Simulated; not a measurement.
# Structure: HBN bilayer

HBN bilayer; a = 2.508 Å in the plane. This is the relaxed structure, by PBE with D3(BJ) dispersion.

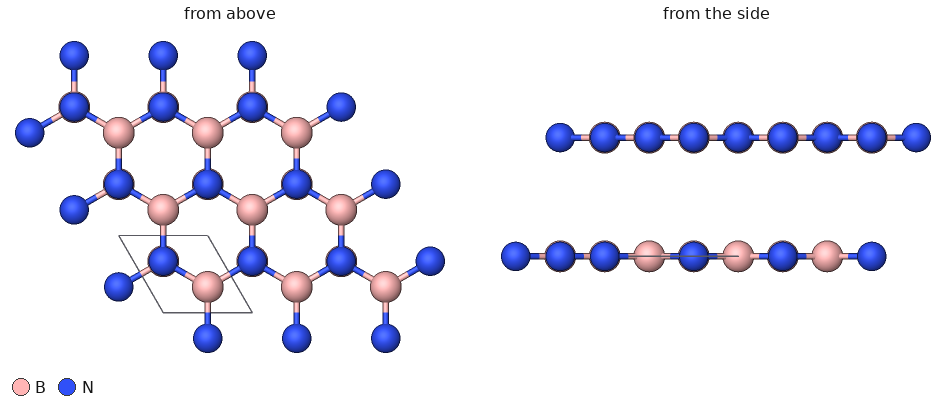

Two layers lie on one another. The gap between them, from the highest nuclei of one to the lowest of the next, measures 3.34 Å, and no bonds cross it. Atoms on its two sides lie straight above one another. Each B has three N neighbours, 1.45 Å away, in a flat triangle.

Cost of the run (cell relaxation, PBE-D3(BJ), BN, 4 atoms, k-mesh 18×18×1, cutoff 420 eV): 35 s of wall time on 2 threads of Arm Neoverse N1, shared host.
